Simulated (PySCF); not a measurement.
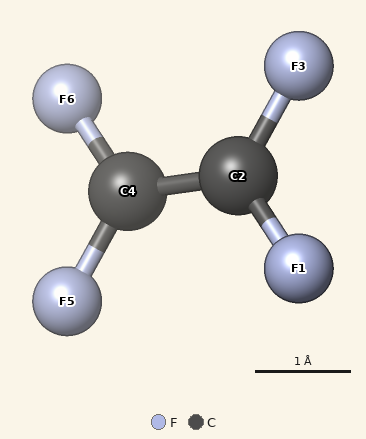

**Figure 1.** The input geometry (ball-and-stick view, seen at a tilt; atoms are numbered from 1 in the order of the input).

C₂F₄: frequency calculation

C₂F₄ (Tetrafluoroethylene), SMILES FC(F)=C(F)F, computed with B3LYP/pcSseg-1 displacements along normal modes, gas phase (PySCF 2.14.0).

The input sets isotopic masses.

Input:
```
{"job": {"xc": "B3LYP", "basis": "pcSseg-1", "grid": 2, "temperatures": [100, 298.15], "kind": "vib", "mass_numbers": [19, 13, 19, 13, 19, 19]}, "charge": 0, "multiplicity": 1}
F     -1.481966     0.954347    -0.196151
C     -0.645048    -0.066952    -0.131380
F     -1.227833    -1.237997    -0.323246
C      0.649211     0.069604     0.102614
F      1.231996     1.240651     0.294480
F      1.486131    -0.951693     0.167385
```

The first line tells a small driver script what to run in PySCF; the rest is the geometry in Å.

Run on 1 CPU thread, shared host.

Run as:
```bash
OMP_NUM_THREADS=1 python <driver script> task.json out
```

Output:
```
mode    cm-1    km/mol   phi_rrr   E(+)/cm-1  E(-)/cm-1
  1    198.42     0.06       0.0      35.78      35.78
  2    211.23     5.62       0.0      38.20      38.20
  3    394.73     0.00       9.0      71.40      70.75
  4    407.03     4.38      -0.0      73.45      73.45
  5    512.43     0.00       0.3      92.46      92.44
  6    544.19     2.21      -0.0      98.01      98.01
  7    549.35     0.00      -0.3      98.87      98.92
  8    792.38     0.00     -91.4     139.37     145.95
  9   1161.46   380.36      -0.1     209.09     209.11
 10   1297.62   410.62      -0.1     233.78     233.80
 11   1298.71     0.00      -0.8     233.94     233.96
 12   1836.22     0.00    -346.7     318.54     343.48
```

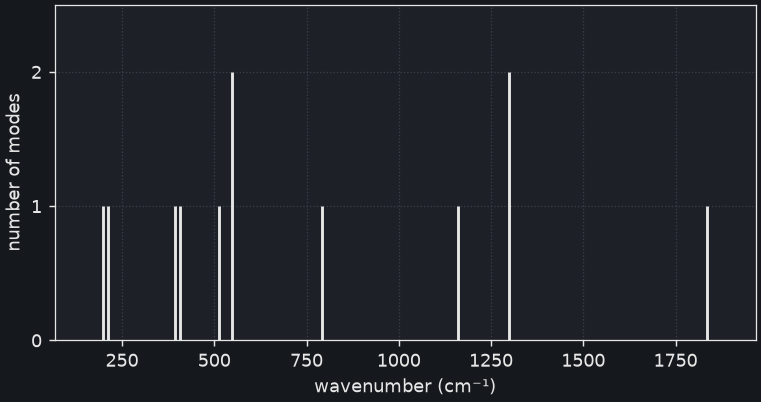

**Figure 2.** Harmonic vibrational wavenumbers from the force constants; neighbouring modes closer than 7 cm⁻¹ are counted in one stick. 12 modes from 198 to 1836 cm⁻¹, none imaginary.

Summary:

| quantity | value |
| --- | --- |
| outcome | converged |
| wavenumbers, lowest and highest | 198 and 1836 cm⁻¹ |
| wall time | 1.9 min |
| peak memory | 0.59 GiB |

Hardware: one thread of Arm Neoverse V2. The machine was shared with other jobs.
